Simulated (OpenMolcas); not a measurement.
**doublet [CO2]+: a chain of runs**

Aim: a single-point energy (UHF/STO-3G), then the energy (CASSCF(3,3)/STO-3G), then the energy (CASPT2(3,3)/STO-3G), then a single-point energy (SC-NEVPT2(3,3)/STO-3G), then a single-point energy (MRCI(3,3)/STO-3G) of doublet [CO2]+. 

The calculation is run with OpenMolcas 26.06.

2 further runs of the same task are left out: 1 for a known fault of the program, 1 set aside as unsound or not needed.

## Step 1: Starting point

The species is [CO2]+ (3 atoms), meant as a doublet with charge +1. SMILES of the parent species: `O=C=O`. The coordinates come from a GFN2-xTB relaxation. That shape belongs to the parent species and isn't relaxed for this state.

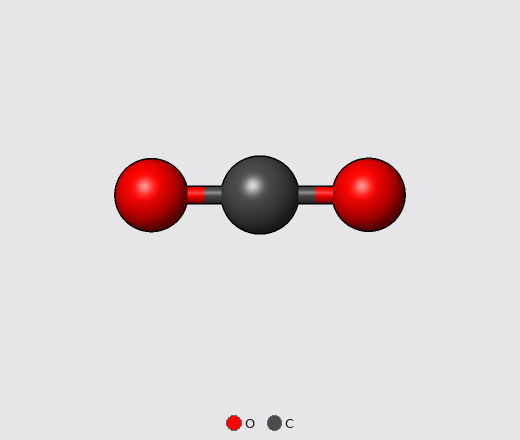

Viewed from a chosen angle; oxygen red, carbon dark grey.

## Step 2: A single-point energy at UHF/STO-3G (run 1)

step1.input

```
&GATEWAY
  BasLib
  $CurrDir
  Coord
  3
  angstrom
  O        0.367370      -1.079490       0.087210
  C        0.000170       0.000090       0.000100
  O       -0.367540       1.079400      -0.087300
  Basis
  STO-3G
  Group
  NoSym

&SEWARD

&SCF
  UHF
  Charge
  1
  Spin
  2
  Scramble
  0.25
  PrOrbitals
  1 1
```

The basis set STO-3G is read from a file made from the Basis Set Exchange's data (not shown).

Started as:

```sh
$ export MOLCAS_MEM=1860
$ pymolcas step1.input > step1.log
```

The log of the run:

```text
--- Start Module: gateway ---
[...]
--- Stop Module: gateway /rc=_RC_ALL_IS_WELL_ ---
--- Start Module: seward ---
[...]
      Basis functions           15
--- Stop Module: seward /rc=_RC_ALL_IS_WELL_ ---
--- Start Module: scf ---
[...]
       Convergence after  20 Iterations
[...]
::    Total SCF energy                               -184.7155903205
[...]
      Total spin, S                                     0.5949412526
[...]
      Total electronic charge=   21.000000
      Total            charge=    1.000000
[...]
      Dipole Moment (debye):
      Origin of the operator (angstrom)=   -0.0000   -0.0000   -0.0000
                   X=  8.1034E-04               Y=  2.4484E-04               Z=  4.4079E-04           Total=  9.5441E-04
      Center of Charge (angstrom)
[...]
--- Stop Module: scf /rc=_RC_ALL_IS_WELL_ ---
[...]
```

Run time: 2.1 s. Hardware: 1 thread of AMD EPYC 7R13 (Zen 3), shared host; peak memory 0.37 GiB.

## Step 3: The energy at CASSCF(3,3)/STO-3G (run 2)

step2.input

```
* CO2 CASSCF

&GATEWAY
 BASLIB=$CurrDir
 COORD
 3
 angstrom
 O        0.367370      -1.079490       0.087210
 C        0.000170       0.000090       0.000100
 O       -0.367540       1.079400      -0.087300
 BASIS=STO-3G
 GROUP=NoSym

&SEWARD

&RASSCF
 FILEORB=$CurrDir/step1.UnaOrb
 SPIN=2
 NACTEL=3 0 0
 INACTIVE=9
 RAS2=3
 ORBLISTING=Nothing
```

The basis set STO-3G is read from a file made from the Basis Set Exchange's data (not shown).

Started as:

```sh
$ export MOLCAS_MEM=1860
$ pymolcas step2.input > step2.log
```

The log of the run:

```text
--- Start Module: gateway ---
[...]
--- Stop Module: gateway /rc=_RC_ALL_IS_WELL_ ---
--- Start Module: seward ---
[...]
      Basis functions           15
--- Stop Module: seward /rc=_RC_ALL_IS_WELL_ ---
--- Start Module: rasscf ---
[...]
      Number of active orbitals                  3
[...]
      Spin quantum number                      0.5
[...]
      Active orbitals                            3
[...]
      Number of CSFs                             8
[...]
      Number of root(s) required                 1
[...]
      Convergence after  7 iterations
[...]
      printout of CI-coefficients larger than  0.05 for root  1
      energy=    -184.745185
      conf/sym  111     Coeff  Weight
             1  2u0  -0.95817 0.91808
             4  udu   0.21971 0.04827
             6  uud   0.12685 0.01609
             8  0u2  -0.13249 0.01755
      Natural orbitals and occupation numbers for root  1
      sym 1:   1.900532   1.000000   0.099468
      ************************************************************************************************************************
      *                                                    Final results                                                     *
[...]
::    RASSCF root number  1 Total energy:   -184.74518507
[...]
      Total electronic charge=   21.000000
      Total            charge=    1.000000
[...]
      Dipole Moment (debye):
      Origin of the operator (angstrom)=   -0.0000   -0.0000   -0.0000
                   X=  8.1081E-04               Y=  2.5966E-04               Z=  4.3913E-04           Total=  9.5795E-04
      Center of Charge (angstrom)
[...]
--- Stop Module: rasscf /rc=_RC_ALL_IS_WELL_ ---
[...]
```

It took 2 s on 1 thread of AMD EPYC 7R13 (Zen 3), shared host; peak memory 0.37 GiB.

## Step 4: The energy at CASPT2(3,3)/STO-3G (run 3)

step3.inp

```
* CO2 CASPT2
>>> EXPORT MOLCAS_PRINT=2

&GATEWAY
 BASLIB=$CurrDir
 COORD
 3
 angstrom
 O        0.367370      -1.079490       0.087210
 C        0.000170       0.000090       0.000100
 O       -0.367540       1.079400      -0.087300
 BASIS=STO-3G
 GROUP=NoSym

&SEWARD

&RASSCF
 FILEORB=$CurrDir/step2.RasOrb
 SPIN=2
 NACTEL=3 0 0
 INACTIVE=9
 RAS2=3
 ORBLISTING=Nothing

&CASPT2
 IMAGINARY=0.1
 FROZEN=3
```

The basis set STO-3G is read from a file made from the Basis Set Exchange's data (not shown).

Started as:

```sh
$ export MOLCAS_MEM=1860
$ pymolcas step3.inp > step3.log
```

The log of the run:

```text
--- Start Module: gateway ---
[...]
--- Stop Module: gateway /rc=_RC_ALL_IS_WELL_ ---
[...]
      Basis functions           15
[...]
--- Start Module: rasscf ---
[...]
      Number of active orbitals                  3
[...]
      Spin quantum number                      0.5
[...]
      Active orbitals                            3
[...]
      Number of CSFs                             8
[...]
      Number of root(s) required                 1
[...]
      Convergence after  4 iterations
[...]
      printout of CI-coefficients larger than  0.05 for root  1
      energy=    -184.745185
      conf/sym  111     Coeff  Weight
             1  2u0  -0.95817 0.91808
             4  udu   0.21971 0.04827
             6  uud   0.12685 0.01609
             8  0u2  -0.13249 0.01755
      Natural orbitals and occupation numbers for root  1
      sym 1:   1.900532   1.000000   0.099468
      ************************************************************************************************************************
      *                                                    Final results                                                     *
[...]
::    RASSCF root number  1 Total energy:   -184.74518507
[...]
      Total electronic charge=   21.000000
      Total            charge=    1.000000
[...]
      Dipole Moment (debye):
      Origin of the operator (angstrom)=   -0.0000   -0.0000   -0.0000
                   X=  8.1092E-04               Y=  2.5836E-04               Z=  4.3997E-04           Total=  9.5807E-04
      Center of Charge (angstrom)
[...]
--- Stop Module: rasscf /rc=_RC_ALL_IS_WELL_ ---
--- Start Module: caspt2 ---
[...]
 ###    WARNING: User changed nr of frozen orbitals.                         ###
 ###############################################################################
[...]
      E2 (Variational):          -0.1265708414
      Total energy:            -184.8717559122
[...]
      Reference weight:           0.94373
[...]
::    CASPT2 Root  1     Total energy:   -184.87175591
[...]
--- Stop Module: caspt2 /rc=_RC_ALL_IS_WELL_ ---
[...]
```

It took 2 s on 1 thread of AMD EPYC 7R13 (Zen 3), shared host; peak memory 0.37 GiB.

## Step 5: A single-point energy at SC-NEVPT2(3,3)/STO-3G (run 4)

step4.inp

```
&GATEWAY
  BasLib=$CurrDir
  Coord
  3
  angstrom
  O        0.367370      -1.079490       0.087210
  C        0.000170       0.000090       0.000100
  O       -0.367540       1.079400      -0.087300
  Basis=STO-3G
  Group=NoSym

&SEWARD

&RASSCF
  FileOrb=$CurrDir/step2.RasOrb
  Spin=2
  Nactel=3 0 0
  Inactive=9
  Ras2=3
  OrbListing=Nothing

&CASPT2
  SC-NEVPT2
  Frozen=3
```

The basis set STO-3G is read from a file made from the Basis Set Exchange's data (not shown).

Started as:

```sh
$ export MOLCAS_MEM=1860
$ pymolcas step4.inp > step4.log
```

The log of the run:

```text
--- Start Module: gateway ---
[...]
--- Stop Module: gateway /rc=_RC_ALL_IS_WELL_ ---
[...]
      Basis functions           15
[...]
--- Start Module: rasscf ---
[...]
      Number of active orbitals                  3
[...]
      Spin quantum number                      0.5
[...]
      Active orbitals                            3
[...]
      Number of CSFs                             8
[...]
      Number of root(s) required                 1
[...]
      Convergence after  4 iterations
[...]
      printout of CI-coefficients larger than  0.05 for root  1
      energy=    -184.745185
      conf/sym  111     Coeff  Weight
             1  2u0  -0.95817 0.91808
             4  udu   0.21971 0.04827
             6  uud   0.12685 0.01609
             8  0u2  -0.13249 0.01755
      Natural orbitals and occupation numbers for root  1
      sym 1:   1.900532   1.000000   0.099468
      ************************************************************************************************************************
      *                                                    Final results                                                     *
[...]
::    RASSCF root number  1 Total energy:   -184.74518507
[...]
      Total electronic charge=   21.000000
      Total            charge=    1.000000
[...]
      Dipole Moment (debye):
      Origin of the operator (angstrom)=   -0.0000   -0.0000   -0.0000
                   X=  8.1092E-04               Y=  2.5836E-04               Z=  4.3997E-04           Total=  9.5807E-04
      Center of Charge (angstrom)
[...]
--- Stop Module: rasscf /rc=_RC_ALL_IS_WELL_ ---
--- Start Module: caspt2 ---
[...]
 ###    WARNING: User changed nr of frozen orbitals.                         ###
 ###############################################################################
[...]
      E2 (Variational):          -0.1289073516
[...]
      E2 (Variational):          -0.1284954926
      Total energy:            -184.8736805635
[...]
      Reference weight:           0.94204
[...]
::    SC-NEVPT2 Root  1     Total energy:   -184.87368056
[...]
--- Stop Module: caspt2 /rc=_RC_ALL_IS_WELL_ ---
[...]
```

Run time: 2 s. Hardware: 1 thread of AMD EPYC 7R13 (Zen 3), shared host; peak memory 0.37 GiB.

## Step 6: A single-point energy at MRCI(3,3)/STO-3G (run 5)

step5.inp

```
* CO2 MRCI

&GATEWAY
  BasLib = $CurrDir
  Coord
  3
  angstrom
  O        0.367370      -1.079490       0.087210
  C        0.000170       0.000090       0.000100
  O       -0.367540       1.079400      -0.087300
  Basis = STO-3G
  Group = NoSym

&SEWARD

&RASSCF
  FileOrb = $CurrDir/step2.RasOrb
  Spin = 2
  Nactel = 3 0 0
  Inactive = 9
  Ras2 = 3
  OrbListing = Nothing

&MOTRA
  LumOrb
  Frozen = 3

&GUGA
  Electrons = 15
  Spin = 2
  Inactive = 6
  Active = 3
  CIAll = 1

&MRCI
  SDCI
```

The basis set STO-3G is read from a file made from the Basis Set Exchange's data (not shown).

Started as:

```sh
$ export MOLCAS_MEM=1860
$ pymolcas step5.inp > step5.log
```

The log of the run:

```text
--- Start Module: gateway ---
[...]
--- Stop Module: gateway /rc=_RC_ALL_IS_WELL_ ---
[...]
      Basis functions           15
[...]
      Number of active orbitals                  3
[...]
      Spin quantum number                      0.5
[...]
      Active orbitals                            3
[...]
      Number of CSFs                             8
[...]
      Number of root(s) required                 1
[...]
      Convergence after  4 iterations
[...]
      printout of CI-coefficients larger than  0.05 for root  1
      energy=    -184.745185
      conf/sym  111     Coeff  Weight
             1  2u0  -0.95817 0.91808
             4  udu   0.21971 0.04827
             6  uud   0.12685 0.01609
             8  0u2  -0.13249 0.01755
      Natural orbitals and occupation numbers for root  1
      sym 1:   1.900532   1.000000   0.099468
      ************************************************************************************************************************
      *                                                    Final results                                                     *
[...]
::    RASSCF root number  1 Total energy:   -184.74518507
[...]
      Dipole Moment (debye):
      Origin of the operator (angstrom)=   -0.0000   -0.0000   -0.0000
                   X=  8.1092E-04               Y=  2.5836E-04               Z=  4.3997E-04           Total=  9.5807E-04
      Center of Charge (angstrom)
[...]
      *** WARNING: Default frozen orbitals is overwritten by user input.
      *** Default values:   3
[...]
--- Start Module: guga ---
[...]
--- Stop Module: guga /rc=_RC_ALL_IS_WELL_ ---
--- Start Module: mrci ---
[...]
       (But an ACPF correction will be computed)
       USE THE DEFAULT ACPF G-VALUE GFAC=  0.13333333333333333
[...]
                      CI ENERGY:  -184.88945969
[...]
                ACPF CORRECTION:    -0.01142948
[...]
      Total electronic charge=   21.000000
      Total            charge=    1.000000
[...]
     ACPF CORRECTION:     -0.01142948
[...]
  CI State   1     Total energy:   -184.88945969     QDav:     -0.01335058     QACPF:     -0.01142948
[...]
--- Stop Module: mrci /rc=_RC_ALL_IS_WELL_ ---
[...]
```

It took 2.5 s on 1 thread of AMD EPYC 7R13 (Zen 3), shared host; peak memory 0.37 GiB.

## Step 7: What came out

| quantity | value |
| --- | --- |
| run 1, UHF/STO-3G: total energy | -184.71559 Eh |
| run 1, UHF/STO-3G: HOMO energy (highest over α and β) | -23.26 eV |
| run 1, UHF/STO-3G: LUMO energy (lowest over α and β) | -7.96 eV |
| run 1, UHF/STO-3G: ⟨S²⟩ | 0.949 |
| run 2, CASSCF(3,3)/STO-3G: total energy | -184.74519 Eh |
| run 3, CASPT2(3,3)/STO-3G: total energy | -184.87176 Eh |
| run 4, SC-NEVPT2(3,3)/STO-3G: total energy | -184.87368 Eh |
| run 5, MRCI(3,3)/STO-3G: total energy | -184.88946 Eh |

**Reading.** ⟨S²⟩ (run 1, UHF/STO-3G) is 0.95 where a pure doublet has 0.75: the reference is spin-contaminated. Mulliken charges (run 4, SC-NEVPT2(3,3)/STO-3G) of the CASSCF density run from +0.16 on O3 to +0.69 on C2. Mulliken charges (run 5, MRCI(3,3)/STO-3G) of the CASSCF density run from +0.16 on O3 to +0.69 on C2.
